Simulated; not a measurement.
# The network of NaFeSi₂O₆ glass

A NaFeSi₂O₆ glass at 2.76 g/cm³. 180 atoms were melted at 4500 K with the pair potential of Pedone and co-workers (2006) and cooled to 300 K at 20 K/ps. After that the atoms were relaxed with PBE in the fixed cell.

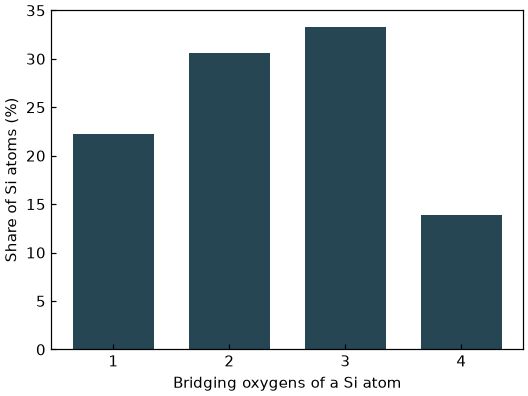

All 36 Si atoms have four oxygen neighbours. Bonds to Fe and Na aren't counted here. An oxygen bridges where it is bound to two or more Si atoms: 43 of the 108 oxygens do, 58 hang on one such atom and 7 on none. On average a Si atom has 2.39 bridging oxygens. Neighbouring units (each a Si atom with its oxygens) share one corner each, never an edge.

Unless a measurement is named, the values are calculated.

The run (relaxation of atoms, PBE, spin-polarised, NaFeSi2O6, 180 atoms, k-mesh 1×1×1, cutoff 420 eV) took 43 min on 8 threads of Arm Neoverse V2, shared host.
